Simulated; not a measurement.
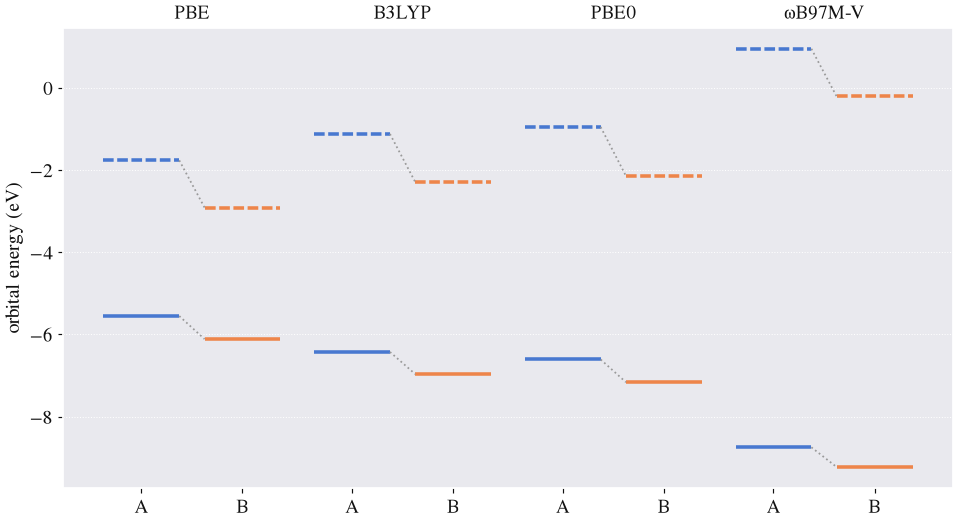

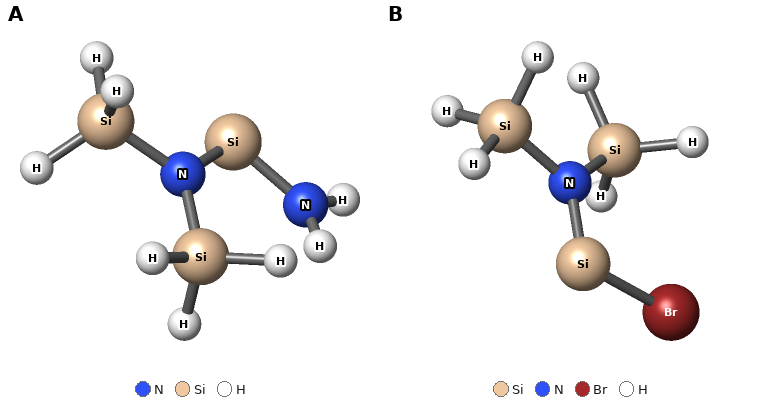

One change: A, Si₃N₂H₈ (SMILES N[Si]N([SiH3])[SiH3]), becomes B, Si₃NH₆Br (SMILES [SiH3]N([SiH3])[Si]Br). NH₂ on Si is replaced by Br. HOMO (solid) and LUMO (dashed) computed in def2-TZVPP at PBE0-D4/def2-TZVP geometries, both minima by their frequencies, gas phase. Empty levels above zero depend strongly on the basis.

> What does the change do to HOMO and LUMO?

PBE: the HOMO falls by 0.56 eV, the LUMO falls by 1.15 eV, and the separation goes from 3.79 to 3.20 eV. B3LYP: the HOMO falls by 0.54 eV, the LUMO falls by 1.17 eV, and the separation goes from 5.30 to 4.67 eV. PBE0: the HOMO falls by 0.55 eV, the LUMO falls by 1.19 eV, and the separation goes from 5.65 to 5.02 eV. ωB97M-V: the HOMO falls by 0.48 eV, the LUMO falls by 1.16 eV, and the separation goes from 9.69 to 9.01 eV.

> Do the functionals agree on the effect?

They agree on the direction for both levels; the HOMO shift lies between −0.56 and −0.48 eV and the LUMO shift between −1.19 and −1.15 eV, while the separations themselves differ by up to 5.9 eV between functionals.

Caveats: one conformer of each flexible molecule.
